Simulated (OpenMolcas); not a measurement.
# Single-point calculation of BPH4 (charge +1) (part 1 of 2)

BPH4, charge +1, multiplicity 2, computed with HF/STO-3G, ROHF (OpenMolcas 26.06).

The geometry is that of the parent species in another charge or spin state. The geometry comes from this level: GFN2-xTB.

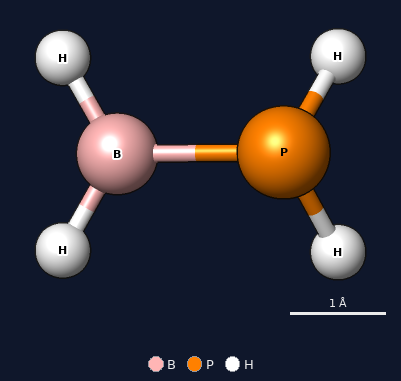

The structure as given in the input (ball-and-stick view, seen on its broad side). Bond lengths as drawn: B–H 1.17 Å, B–P 1.84 Å and H–P 1.38 Å.

## Input
```
&GATEWAY
 BASLIB=$CurrDir
 COORD
 6
 angstrom
 B        0.002660      -0.867960       0.118880
 P        0.378740       0.928770       0.259630
 H       -0.777460      -1.351190       0.842930
 H        0.659230      -1.540870      -0.575930
 H        0.599110       1.319050      -1.043720
 H       -0.862270       1.512200       0.398210
 BASIS=STO-3G
 GROUP=NoSym

&SEWARD

&SCF
 UHF
 CHARGE=1
 SPIN=2
 SCRAMBLE=0.25
 PRORBITALS=1 1

&RASSCF
 FILEORB=$Project.UnaOrb
 SPIN=2
 NACTEL=1 0 0
 INACTIVE=11
 RAS2=1
 OUTORBITALS=Canonical
 ORBLISTING=Nothing
```

Machine: 1 thread of Arm Neoverse V1, 112 GiB of memory available, shared host.

Command:
```bash
export MOLCAS_MEM=1860
pymolcas step1.input > step1.log
```

## Log
```
--- Start Module: gateway ---

                                              &GATEWAY

                       available to each process: 1.9 GB of memory, 1 thread

 Basis Set     1 Label: B.STO-3G
 Basis set is read from library:.
 basistype.tbl is not found

 Basis Set     2 Label: P.STO-3G
 Basis set is read from library:.
 basistype.tbl is not found

 Basis Set     3 Label: H.STO-3G
 Basis set is read from library:.
 basistype.tbl is not found

++    Symmetry information:
      ---------------------

                    Character Table for C1

                             E
                    a        1  x, y, xy, Rz, z, xz, Ry, yz, Rx, I
--

++    Basis set information:
      ----------------------

      Basis set label: B.STO-3G.........

      Electronic valence basis set:
      ------------------
      Associated Effective Charge   5.000000 au
      Associated Actual Charge      5.000000 au
      Nuclear Model: Point charge

      Shell  nPrim  nBasis  Cartesian Spherical Contaminant
         s       6       2        X
         p       3       1        X

      Basis set label: P.STO-3G.........

      Electronic valence basis set:
      ------------------
      Associated Effective Charge  15.000000 au
      Associated Actual Charge     15.000000 au
      Nuclear Model: Point charge

      Shell  nPrim  nBasis  Cartesian Spherical Contaminant
         s       9       3        X
         p       6       2        X

      Basis set label: H.STO-3G.........

      Electronic valence basis set:
      ------------------
      Associated Effective Charge   1.000000 au
      Associated Actual Charge      1.000000 au
      Nuclear Model: Point charge

      Shell  nPrim  nBasis  Cartesian Spherical Contaminant
         s       3       1        X
--

++    Molecular structure info:
      -------------------------

                    ************************************************
                    **** Cartesian Coordinates / bohr, angstrom ****
                    ************************************************

     Center  Label                x              y              z                     x              y              z
        1      B1               0.005027      -1.640207       0.224651              0.002660      -0.867960       0.118880
        2      P2               0.715715       1.755121       0.490630              0.378740       0.928770       0.259630
        3      H3              -1.469186      -2.553379       1.592907             -0.777460      -1.351190       0.842930
        4      H4               1.245764      -2.911822      -1.088350              0.659230      -1.540870      -0.575930
        5      H5               1.132154       2.492643      -1.972345              0.599110       1.319050      -1.043720
        6      H6              -1.629454       2.857644       0.752508             -0.862270       1.512200       0.398210

                    ***************************************
                    *    InterNuclear Distances / bohr    *
                    ***************************************

               1 B1            2 P2            3 H3            4 H4            5 H5            6 H6
    1 B1       0.000000
    2 P2       3.479091        0.000000
    3 H3       2.208917        4.954996        0.000000
    4 H4       2.209164        4.955249        3.832568        0.000000
    5 H5       4.814318        2.604535        6.703755        5.477463        0.000000
    6 H6       4.814646        2.604603        5.478241        6.703908        3.896733        0.000000

                    *******************************************
                    *    InterNuclear Distances / angstrom    *
                    *******************************************

               1 B1            2 P2            3 H3            4 H4            5 H5            6 H6
    1 B1       0.000000
    2 P2       1.841056        0.000000
    3 H3       1.168908        2.622071        0.000000
    4 H4       1.169039        2.622205        2.028108        0.000000
    5 H5       2.547627        1.378261        3.547474        2.898549        0.000000
    6 H6       2.547801        1.378296        2.898960        3.547555        2.062062        0.000000

                    **************************************
                    *    Valence Bond Angles / degree    *
                    **************************************
                          Atom centers                 Phi
                      3 H3       1 B1       4 H4       120.33
                      5 H5       2 P2       6 H6        96.84
--

            Nuclear Potential Energy             46.91482822 au

--- Stop Module: gateway /rc=_RC_ALL_IS_WELL_ ---

--- Start Module: seward ---

                                              &SEWARD

                       available to each process: 1.9 GB of memory, 1 thread

               SEWARD will generate:
                  Multipole Moment integrals up to order  2
                  Kinetic Energy integrals
                  Nuclear Attraction integrals (point charge)
                  One-Electron Hamiltonian integrals
                  Velocity integrals
                  Orbital angular momentum around (  0.4672   0.7865   0.3683 )
                  Velocity quadrupole around (  0.4672   0.7865   0.3683 )
                  Two-Electron Repulsion integrals

                   Integrals are discarded if absolute value <: 1.00E-14
                   Integral cutoff threshold is set to       <: 1.00E-16

            Nuclear Potential Energy             46.91482822 au

      Basis set specifications :
      Symmetry species         a
      Basis functions           18

--- Stop Module: seward /rc=_RC_ALL_IS_WELL_ ---

--- Start Module: scf ---

                                                &SCF

                       available to each process: 1.9 GB of memory, 1 thread

++    Input section:
      --------------

      Header of the integral files:

      Cartesian coordinates in angstrom:
      -----------------------------------------------------
      No.  Label        X            Y            Z
      -----------------------------------------------------
       1   B1         0.00266000  -0.86796000   0.11888000
       2   P2         0.37874000   0.92877000   0.25963000
       3   H3        -0.77746000  -1.35119000   0.84293000
       4   H4         0.65923000  -1.54087000  -0.57593000
       5   H5         0.59911000   1.31905000  -1.04372000
       6   H6        -0.86227000   1.51220000   0.39821000
      -----------------------------------------------------
      Nuclear repulsion energy =   46.91482822
--

++    Orbital specifications:
      -----------------------

      Symmetry species               1
                                     a
      Frozen orbitals                0
      Start temperature = 0.500
      End temperature   = 0.010
      Temperature Factor= 0.460
      Deleted orbitals               0
      Total number of orbitals      18
      Number of basis functions     18
--

      Molecular charge                           1.000

++    Optimization specifications:
      ----------------------------

      SCF Algorithm: Conventional USCF
      D(i)-D(i-1) density differences are used
      Number of density matrices in core                 5
      Maximum number of NDDO SCF iterations            400
      Maximum number of HF SCF iterations              400
      Threshold for SCF energy change             1.00E-09
      Threshold for density matrix                1.00E-04
      Threshold for Fock matrix                   1.50E-04
      Threshold for linear dependence             1.00E-09
      Threshold at which DIIS is turned on        1.50E-01
      Maximum depth in the DIIS procedure                5
      Maximum depth in the BFGS Hessian update          30
      Threshold at which QNR/C2DIIS is turned on  7.50E-02
      Threshold for Norm(delta) (QNR/C2DIIS)      1.00E-03
      All orbitals punched on: UHFORB
--

      Input vectors read from INPORB
      Orbital file label: *Guess orbitals
      Start orbitals are scrambled in order to introduce symmetry breaking

++ Convergence information
                               UHF SCF        iterations: Energy and convergence statistics

Iter     Tot. SCF        One-elec.       Two-elec.     Energy      Max Dij or  Max Fij      DNorm      TNorm      AccCon     Time
         Energy          Energy          Energy        Change      Delta Norm                                                in Sec.
   1  -358.993913630  -584.576916039   178.668174185   0.00E+00    1.83E-01*   1.70E+01*    7.83E+00   6.68E+01   None         0.
   2  -360.765489153  -590.699882127   183.019564750  -1.77E+00*   3.51E-01*   4.02E-01*    5.25E+00   6.78E+01   EDIIS        0.
   3  -362.741974590  -587.273077497   177.616274683  -1.98E+00*   2.83E-01*   1.43E-01*    5.47E+00   6.67E+01   EDIIS        0.
   4  -363.166843844  -589.654942780   179.573270712  -4.25E-01*   1.63E-01*   9.45E-02*    1.47E+00   6.72E+01   EDIIS        0.
   5  -363.326229614  -588.282728098   178.041670260  -1.59E-01*   1.09E-01*   6.19E-02*    1.02E+00   6.68E+01   EDIIS        0.
   6  -363.340655695  -588.846133324   178.590649405  -1.44E-02*   4.77E-02*   1.53E-02*    3.95E-01   6.69E+01   EDIIS        0.
   7  -363.343264853  -588.822008956   178.563915880  -2.61E-03*   3.46E-02*   7.99E-03*    1.39E-01   6.69E+01   EDIIS        0.

       Fermi aufbau procedure completed!
      nOcc(alpha)=   12
      nOcc(beta) =   11

   8  -363.344253620  -588.835994565   178.576912721  -9.89E-04*   7.99E-03*   1.73E-02*    8.18E-02   6.69E+01   c2DIIS       0.
   9  -363.345047632  -588.848991760   178.589115905  -7.94E-04*   8.38E-03*   1.08E-03*    3.10E-02   6.69E+01   QNRc2DIIS    0.
  10  -363.345068899  -588.849137533   178.589240410  -2.13E-05*   1.19E-02*   6.96E-04*    1.37E-02   6.69E+01   QNRc2DIIS    0.
  11  -363.345080662  -588.849217750   178.589308864  -1.18E-05*   4.76E-03*   3.36E-04*    1.87E-02   6.69E+01   QNRc2DIIS    0.
  12  -363.345082011  -588.850089340   178.590179105  -1.35E-06*   4.13E-04    5.82E-05     6.63E-03   6.69E+01   QNRc2DIIS    0.
  13  -363.345082048  -588.849948046   178.590037774  -3.71E-08*   3.89E-04    2.90E-05     6.05E-04   6.69E+01   QNRc2DIIS    0.
  14  -363.345082064  -588.849899728   178.589989441  -1.52E-08*   3.72E-05    5.48E-06     5.87E-04   6.69E+01   QNRc2DIIS    0.
  15  -363.345082064  -588.849904817   178.589994529  -4.28E-10    5.71E-05    4.51E-06     5.24E-05   6.69E+01   QNRc2DIIS    0.

       Convergence after  15 Iterations
--

 *****************************************************************************************************************************
 *                                             SCF/KS-DFT Program, Final results                                             *
 *                                                       Final Results                                                       *
 *****************************************************************************************************************************

::    Total SCF energy                               -363.3450820641
      One-electron energy                            -588.8499048173
      Two-electron energy                             178.5899945294
      Nuclear repulsion energy                         46.9148282238
      Kinetic energy (interpolated)                   358.2623746002
      Virial theorem                                    1.0141871093
      Total spin, S(S+1)                                0.7563817619
      Total spin, S                                     0.5031858063
      Max non-diagonal density matrix element           0.0000208378
      Max non-diagonal Fock matrix element              0.0000048710

      All orbitals with orbital energies smaller than  E(LUMO)+0.5 are printed

++    Molecular orbitals:
      -------------------

      Title: UHF orbitals (alpha)

      Molecular orbitals for symmetry species 1: a

          Orbital            1         2         3         4         5         6         7         8         9        10
          Energy          -79.3798   -7.6987   -7.6793   -5.5178   -5.5016   -5.5014   -1.1783   -0.8991   -0.8097   -0.7370
          Occ. No.          1.0000    1.0000    1.0000    1.0000    1.0000    1.0000    1.0000    1.0000    1.0000    1.0000

          Orbital           11        12        13        14        15        16
          Energy           -0.6985   -0.6910   -0.0332    0.1484    0.2300    0.2898
          Occ. No.          1.0000    1.0000    0.0000    0.0000    0.0000    0.0000

--

      All orbitals with orbital energies smaller than  E(LUMO)+0.5 are printed

++    Molecular orbitals:
      -------------------

      Title: UHF orbitals (beta)
```

Time and hardware: the OpenMolcas run behind this (6 atoms in its input) needed 2.5 s on one thread of Arm Neoverse V1. The machine was shared with other jobs, which can slow a run.
